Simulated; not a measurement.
Geometry relaxation of Mo

- system: Mo (P6₃/mmc, 2 atoms in the cell)
- method: DFT r2SCAN, scalar-relativistic, plane waves, PAW, no spin polarisation

The structure was built on a prototype by a generator; it need not be a known phase. It belongs to a series of runs on one base structure; here: volume 15.894 Å³/atom. Figures and captions count atoms from 1; the log counts them from 0 in places.

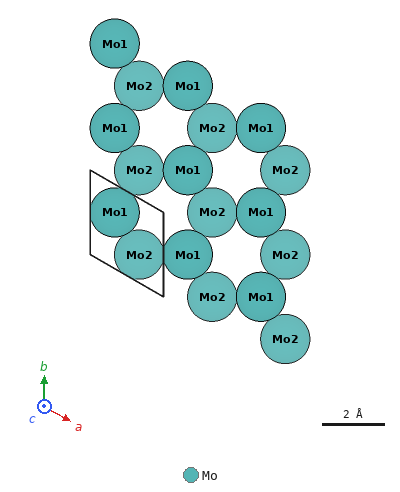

Figure 1. The input geometry (spheres-only view of the cell of the calculation, repeated 3 × 3 × 1, along the c axis; atoms are numbered from 1 in the order of the input).

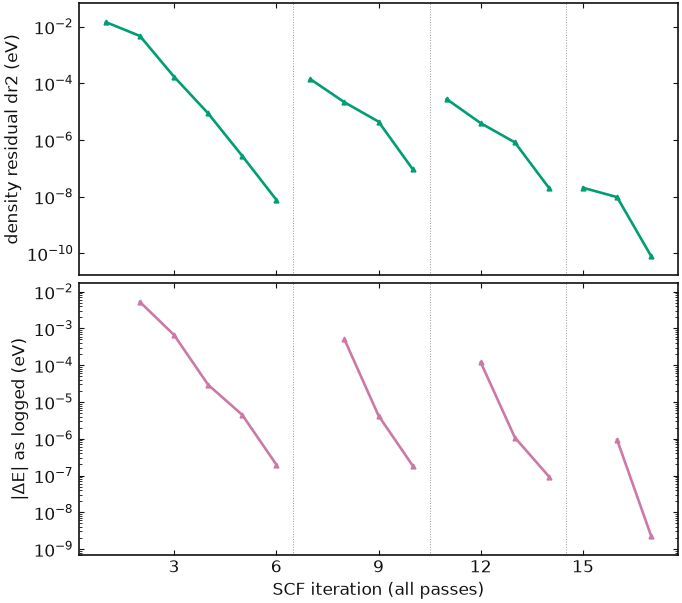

Figure 2. Convergence of the self-consistent field: density residual dr2 and size of the energy change against the SCF iteration. The dotted lines part the SCF passes of the relaxation: geometry steps, rejected trials and re-solves on a re-selected basis. The passes take 6, 4, 4 and 3 iterations.

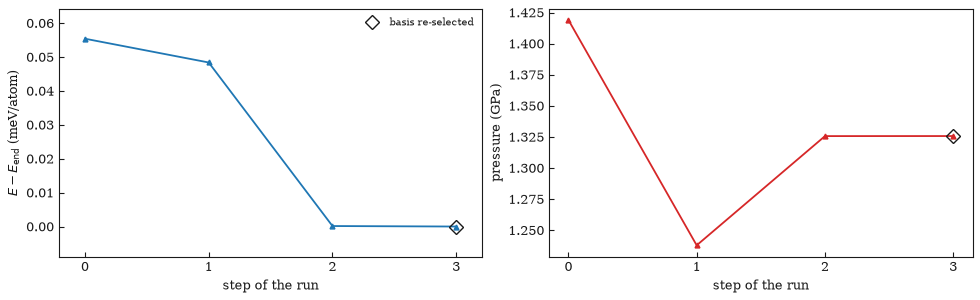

Figure 3. Progress of the relaxation, step by step (the first geometry is step 0 here and step 1 in the log). The atoms keep their places relative to the cell (all moves are under 0.005 Å). The space group stays P6_3/mmc (No. 194). After 2 geometry steps the energy has fallen by 0.1 meV per atom. All forces vanish by symmetry, so only the cell relaxes. The pressure goes from 1.42 to 1.33 GPa. A last SCF at the same geometry on a re-selected plane-wave basis shifts the energy by next to nothing (0.0 meV per atom). (Atoms are counted from 1 in the order of the input.)

These pictures come from the run below.

### The input
```yaml
crystal:
  lattice:
    - [2.7289794527, 0.0, 0.0]
    - [-1.3644897263, 2.3633655324, 0.0]
    - [0.0, 0.0, 4.928626268]
  atoms:
    - { symbol: Mo, position: [0.3333333333, 0.6666666667, 0.75] }
    - { symbol: Mo, position: [0.6666666667, 0.3333333333, 0.25] }
basis:
  ecutwfc: 600
  ecutrho_ratio: 5
kpoints:
  mp_grid: { grid: [18, 18, 8] }
hamiltonian:
  xc: r2scan
scf:
  occupations: { method: gaussian, width: 0.05 }
output:
  forces: true
  stress: true
  eigenvalues: true
relax:
  f_tol: 0.01
  max_steps: 40
  cell: { stress_tol: 0.1, fix: [volume] }
```

### What the program printed
```
Engine: dft, aarch64-unknown-linux-gnu
Pseudopotentials: kind: paw
Pseudopotential: Mo, paw, valence charge 14, recommended cutoff 500 eV (meta_gga), Mo.paw
Functional definition: r2SCAN
  parameter k0 = 0.174
  parameter k1 = 0.065
  parameter a1 = 4.9479
  exchange = r2scan_x(k0 = k0, k1 = k1, a1 = a1)
  correlation = r2scan_c
Crystal: 2 atoms, lattice volume = 31.788 Å³
Basis set: ecut = 600 eV, 1087 PW (Γ), exchange–correlation on 100×100×180 points (64 copies of the dense FFT grid, shifted against one another)
Bands: 18, of which v1, the nominal top of the filled ones, is band 14 counted from 1 (13 counted from 0)
Symmetry: 24 space group operations
Space group: P63/mmc (ITA 194), of the structure as read, at distance tolerance 3.2e-5 Å
k-points: 185 of 2592
Non-local potential: Mo, projectors of the file, l = 0: 3, l = 1: 2, l = 2: 2, l = 3: 1
PAW form: soft (Blöchl's): semilocal exchange-correlation on the pseudo side does not see the compensation charge
PAW frozen core: Mo, regenerated for the run's functional (the file was generated under x = pbe(κ = 0.804, μ = 0.2195149727645171), c = pbe(β = 0.06672455060314922))
PAW one-centre angular grid: Mo, 590 points (default); XC on 160 Gauss nodes
Initial density: superposition of atomic densities (neutral atoms: chi_scale 0, normalization atom), corrected by the library's trained network
Initial wavefunctions: pseudopotential atomic-orbital guess
Functional: x = r2scan, c = r2scan; τ floored in thin density (d = 2e-4 eV/Å³)
SCF iter   1: F=—  HF=-9934.198952 eV  |F-HF|=—  |Δ(HF+E_count)|=         —  Δρ=9.91e-3  dr2=1.44e-2  dr2_τ=2.66e-2  ethr=1.77e-3  ⟨swp⟩=5.4  Hψ=15696  notcnv=0
preconditioner: auto → Kerker (q_TF=auto, 2.671 Å⁻¹)  [metal: Δε(μ)=0.010 eV  Ē_g=4.720 eV  σ=0.050 eV  W_gap=0.12  n_scr=10 (ndim 8)  ℏωp=22.8 eV  f_vac=0.000  D(μ)=2.11/eV (n_scr^D=22)]
SCF iter   2: F=—  HF=-9934.204196 eV  |F-HF|=—  |Δ(HF+E_count)|=   5.24e-3  Δρ=5.85e-3  dr2=4.67e-3  dr2_τ=2.28e-4  ethr=5.14e-5  ⟨swp⟩=2.7  Hψ=7233  notcnv=0  defer=26
SCF iter   3: F=—  HF=-9934.204862 eV  |F-HF|=—  |Δ(HF+E_count)|=   6.66e-4  Δρ=7.86e-4  dr2=1.71e-4  dr2_τ=4.42e-6  ethr=1.67e-5  ⟨swp⟩=3.0  Hψ=5574  notcnv=0  defer=26
SCF iter   4: F=—  HF=-9934.204891 eV  |F-HF|=—  |Δ(HF+E_count)|=   2.94e-5  Δρ=1.79e-4  dr2=8.69e-6  dr2_τ=1.17e-6  ethr=6.09e-7  ⟨swp⟩=2.4  Hψ=4274  notcnv=0  defer=26
SCF iter   5: F=—  HF=-9934.204896 eV  |F-HF|=—  |Δ(HF+E_count)|=   4.48e-6  Δρ=3.82e-5  dr2=2.75e-7  dr2_τ=2.12e-8  ethr=3.10e-8  ⟨swp⟩=2.1  Hψ=4301  notcnv=0  defer=26
SCF iter   6: F=-9934.204896 eV  HF=-9934.204896 eV  |F-HF|=8.13e-9  |Δ(HF+E_count)|=   1.99e-7  Δρ=7.13e-6  dr2=7.78e-9  dr2_τ=1.62e-9  ethr=3.57e-10  ⟨swp⟩=5.3  Hψ=14292  notcnv=0
SCF 1 converged in 6 iterations: F = -9934.204896 eV  dr2 = 7.78e-9
  greatest PAW one-centre occupation: 0.997 electrons in one spin orbital (limit 2), on the Mo atom at site 1 (counted from 0), in its partial waves of l = 0
relax step   1: F+E_penalty+E_count = -9934.20489600 eV  Δ(F+E_penalty+E_count) = +0.000e0 eV  max|allowed force component| = 1.966e-17 eV/Å  Δτ_max = 0.0000 Å  P = +1.419 GPa  Ω = 31.788 Å³  fix = [volume]  reactions: volume +1.419 GPa  (6 SCF iters, dr2 threshold 1.00e-7 eV, accepted)
Initial density: handed on by an earlier stage of this run
Initial wavefunctions: those handed on with the density
iter 1 solved again at ethr=3.37e-7 eV; its pass at ethr=3.10e-3 eV (dr2=9.45e-5 eV) is discarded
SCF iter   1: F=—  HF=-9934.204401 eV  |F-HF|=—  |Δ(HF+E_count)|=         —  Δρ=6.91e-4  dr2=1.40e-4  dr2_τ=5.93e-4  ethr=3.37e-7  ⟨swp⟩=3.6  Hψ=20640  notcnv=0
preconditioner: auto → Kerker (q_TF=auto, 2.671 Å⁻¹)  [metal: Δε(μ)=0.001 eV  Ē_g=4.699 eV  σ=0.050 eV  W_gap=0.01  n_scr=10 (ndim 8)  ℏωp=22.8 eV  f_vac=0.000  D(μ)=2.18/eV (n_scr^D=22)]
SCF iter   2: F=—  HF=-9934.204906 eV  |F-HF|=—  |Δ(HF+E_count)|=   5.05e-4  Δρ=3.29e-4  dr2=2.14e-5  dr2_τ=1.84e-6  ethr=3.37e-7  ⟨swp⟩=2.0  Hψ=5568  notcnv=0
SCF iter   3: F=—  HF=-9934.204910 eV  |F-HF|=—  |Δ(HF+E_count)|=   4.25e-6  Δρ=1.32e-4  dr2=4.42e-6  dr2_τ=2.00e-7  ethr=7.63e-8  ⟨swp⟩=1.1  Hψ=3435  notcnv=0
SCF iter   4: F=-9934.204910 eV  HF=-9934.204910 eV  |F-HF|=1.14e-8  |Δ(HF+E_count)|=   1.87e-7  Δρ=2.15e-5  dr2=9.37e-8  dr2_τ=8.22e-9  ethr=7.14e-10  ⟨swp⟩=3.4  Hψ=14086  notcnv=0
SCF 2 converged in 4 iterations: F = -9934.204910 eV  dr2 = 9.37e-8
relax step   2: F+E_penalty+E_count = -9934.20491003 eV  Δ(F+E_penalty+E_count) = -1.403e-5 eV  max|allowed force component| = 2.776e-17 eV/Å  Δτ_max = 0.0000 Å  P = +1.238 GPa  Ω = 31.788 Å³  energy of the carried Pulay correction = +6.339e-7 eV  fix = [volume]  reactions: volume +1.238 GPa  (4 SCF iters, dr2 threshold 2.00e-7 eV, accepted)
iter 1 solved again at ethr=6.42e-8 eV; its pass at ethr=3.10e-3 eV (dr2=1.80e-5 eV) is discarded
SCF iter   1: F=—  HF=-9934.204887 eV  |F-HF|=—  |Δ(HF+E_count)|=         —  Δρ=3.19e-4  dr2=2.76e-5  dr2_τ=1.33e-4  ethr=6.42e-8  ⟨swp⟩=3.5  Hψ=20146  notcnv=0
preconditioner: auto → Kerker (q_TF=auto, 2.671 Å⁻¹)  [metal: Δε(μ)=0.005 eV  Ē_g=4.702 eV  σ=0.050 eV  W_gap=0.05  n_scr=10 (ndim 8)  ℏωp=22.8 eV  f_vac=0.000  D(μ)=2.14/eV (n_scr^D=22)]
SCF iter   2: F=—  HF=-9934.205005 eV  |F-HF|=—  |Δ(HF+E_count)|=   1.19e-4  Δρ=1.53e-4  dr2=3.90e-6  dr2_τ=4.07e-7  ethr=6.42e-8  ⟨swp⟩=2.0  Hψ=5897  notcnv=0
SCF iter   3: F=—  HF=-9934.205006 eV  |F-HF|=—  |Δ(HF+E_count)|=   1.08e-6  Δρ=6.16e-5  dr2=8.21e-7  dr2_τ=4.19e-8  ethr=1.39e-8  ⟨swp⟩=1.1  Hψ=3454  notcnv=0
SCF iter   4: F=-9934.205007 eV  HF=-9934.205007 eV  |F-HF|=1.79e-9  |Δ(HF+E_count)|=   9.39e-8  Δρ=9.71e-6  dr2=2.03e-8  dr2_τ=1.75e-9  ethr=7.14e-10  ⟨swp⟩=5.0  Hψ=14079  notcnv=0
SCF 3 converged in 4 iterations: F = -9934.205007 eV  dr2 = 2.03e-8
relax step   3: F+E_penalty+E_count = -9934.20500652 eV  Δ(F+E_penalty+E_count) = -9.649e-5 eV  max|allowed force component| = 3.759e-17 eV/Å  Δτ_max = 0.0000 Å  P = +1.326 GPa  Ω = 31.788 Å³  energy of the carried Pulay correction = +3.333e-7 eV  fix = [volume]  reactions: volume +1.326 GPa  (4 SCF iters, dr2 threshold 2.00e-7 eV, accepted)
Initial wavefunctions: pseudopotential atomic-orbital guess (no wavefunctions were taken with the density)
iter 1 solved again at ethr=2.16e-8 eV; its pass at ethr=3.10e-3 eV (dr2=6.05e-6 eV) is discarded
SCF iter   1: F=—  HF=-9934.205006 eV  |F-HF|=—  |Δ(HF+E_count)|=         —  Δρ=1.07e-5  dr2=2.05e-8  dr2_τ=1.23e-8  ethr=2.16e-8  ⟨swp⟩=3.8  Hψ=25496  notcnv=0
preconditioner: auto → Kerker (q_TF=auto, 2.671 Å⁻¹)  [metal: Δε(μ)=0.002 eV  Ē_g=4.701 eV  σ=0.050 eV  W_gap=0.02  n_scr=10 (ndim 8)  ℏωp=22.8 eV  f_vac=0.000  D(μ)=2.14/eV (n_scr^D=22)]
SCF iter   2: F=—  HF=-9934.205007 eV  |F-HF|=—  |Δ(HF+E_count)|=   9.39e-7  Δρ=6.75e-6  dr2=9.59e-9  dr2_τ=1.25e-9  ethr=7.33e-11  ⟨swp⟩=2.0  Hψ=4309  notcnv=0
SCF iter   3: F=-9934.205007 eV  HF=-9934.205007 eV  |F-HF|=3.64e-11  |Δ(HF+E_count)|=   2.26e-9  Δρ=8.10e-7  dr2=7.89e-11  dr2_τ=5.25e-11  ethr=1.00e-12  ⟨swp⟩=3.8  Hψ=16360  notcnv=0
SCF 4 converged in 3 iterations: F = -9934.205007 eV  dr2 = 7.89e-11
relax step   4: F+E_penalty+E_count = -9934.20500681 eV  Δ(F+E_penalty+E_count) = -2.893e-7 eV  max|allowed force component| = 3.701e-17 eV/Å  Δτ_max = 0.0000 Å  P = +1.326 GPa  Ω = 31.788 Å³  fix = [volume]  reactions: volume +1.326 GPa  stress off target by 1.21e-2 GPa on what of the cell is left free  SCF on the basis re-selected at this cell (its energy is not comparable with the rows above)  (3 SCF iters)
basis re-selected at this cell: Δ(F+E_penalty+E_count) = -2.893e-7 eV, ΔP = +0.000 GPa vs the last step (what re-selecting the basis moved, of the pressure what is left beyond the Pulay correction that the steps carried, after the strain that the cell walked since its last selection, with what the two solves' SCF thresholds leave and, on support functions, any second-order correction that the steps lacked; it is no measure of the basis error at this ecutwfc). This SCF's stress stands 1.21e-2 GPa from its target on what of the cell is left free (relax.cell.stress_tol is 1.00e-1 GPa) and its largest allowed force component is 3.70e-17 eV/Å (relax.f_tol is 1.00e-2 eV/Å): within both
SCF converged after 3 iterations
Free energy (F): -9934.205007 eV
Harris-Foulkes:  -9934.205007 eV  (|F-HF|=3.64e-11)
Internal energy: -9934.202329 eV  (E = F + TS)
E sigma→0 (E₀):  -9934.203668 eV
Entropy (-TS):   -0.002678 eV (-1.339 meV/atom)
Fermi energy:    20.418267 eV
--- Per-component energies (eV) ---
  E_band       = -142.898600
  E_kinetic    = 880.560662
  E_local      = -1601.273253  (includes V_loc(G=0)·N_el)
  E_nonlocal   = 285.757654
  E_hartree    = 529.852718
  E_xc         = -356.655067
  E_vxc        = -512.275597  (∫ρ·V_xc dr)
  E_paw        = -6434.720095  (= ΣΔE_a)
  E_vpaw       = -289.479118  (= ΣTr[D̂ρ^β])
  E_aug_tail   = -0.000008  (compensation charges beyond the density's cutoff)
  E_vtau       = 34.105436  (kinetic-family band-sum trace: ∫τ·v_τ [+ j·A + Jᵃ·Aᵃ] dr)
  E_ewald      = -3237.282531
  E_core_change = -0.442407  (= ΣΔE_core)
  E_smearing   = -0.002678  (= −TS)
  E_closure    = 0.000000  (closes the sum)
  Σ components = -9934.205007   (vs F -9934.205007, Δ=0.00e0)
--- Forces (eV/Å), atoms counted from 1 ---
  atom   1  Mo     0.00000000    -0.00000000    -0.00000000
  atom   2  Mo    -0.00000000     0.00000000     0.00000000
  max |Σ_I F_I| component: 6.94e-18 eV/Å
--- Stress (GPa, compression-positive) ---
        1.319656       0.000000       0.000000
        0.000000       1.319656      -0.000000
        0.000000      -0.000000       1.337769
  P = ⅓ Tr σ = 1.3257 GPa (13.257 kbar)
--- Band table (eV; the first three rows and the last of 185) ---
  k-point 0: bands = ["-42.4766", "-42.3070", "-16.3182", "-15.1968", "-14.9653", "-14.9653", "-14.8614", "-14.8614", "13.1005", "15.2931", "18.3457", "19.6976", "19.6976", "20.1914", "20.1914", "20.7191", "22.1105", "22.1105"]
  k-point 1: bands = ["-42.4702", "-42.3136", "-16.2778", "-15.2420", "-14.9614", "-14.9614", "-14.8654", "-14.8654", "13.2473", "15.3067", "18.2938", "19.6830", "19.6830", "20.1443", "20.1443", "20.3664", "22.2251", "22.2251"]
  k-point 2: bands = ["-42.4521", "-42.3322", "-16.1616", "-15.3694", "-14.9502", "-14.9502", "-14.8767", "-14.8767", "13.6617", "15.3152", "18.1698", "19.5445", "19.6628", "19.6628", "20.0239", "20.0239", "22.5294", "22.5294"]
  k-point 184: bands = ["-42.1150", "-42.1150", "-16.0726", "-16.0726", "-15.9283", "-15.9283", "-15.3596", "-15.3596", "17.1430", "17.1430", "17.6399", "17.6399", "19.1275", "19.1275", "20.7623", "20.7623", "23.9519", "23.9519"]
--- Relaxed structure (3 steps of the walk, 3 accepted, 1 SCFs on fresh bases) ---
  F+E_penalty+E_count = -9934.20500681 eV   max|allowed force component| = 3.701e-17 eV/Å   (the final SCF, on the basis selected at the relaxed cell)
  cell:  # Å, volume = 31.7875 Å³
    - [2.7311499763772726, -2.8890494998797277e-11, -4.0130846456838434e-20]
    - [-1.3655749881636166, 2.3652452611024324, 2.0065423228052827e-20]
    - [-7.247762302145526e-20, 2.5969651165860454e-33, 4.920795537836384]
  atoms:
    - { symbol: Mo, position: [0.3333333333333333, 0.6666666666666667, 0.75] }
    - { symbol: Mo, position: [0.6666666666666667, 0.3333333333333333, 0.25] }
```

### Results in brief

```tsv
quantity	value
outcome	converged
space group (tolerance 0.01 Å)	P6₃/mmc (194)
electrons treated	28
free energy	−9934.2050 eV
Fermi energy	20.418 eV
gap on the k-point mesh	none (metallic)
pressure	1.33 GPa
final volume	31.79 Å³
largest force (length of the vector) at the end	under 0.001 eV/Å
final cell	a = 2.731 Å, b = 2.731 Å, c = 4.921 Å, α = 90.00°, β = 90.00°, γ = 120.00°
hardware	2 threads of an Arm (aarch64) CPU, shared host
wall time	26 s (CPU time 52 s)
peak memory	0.56 GiB
```
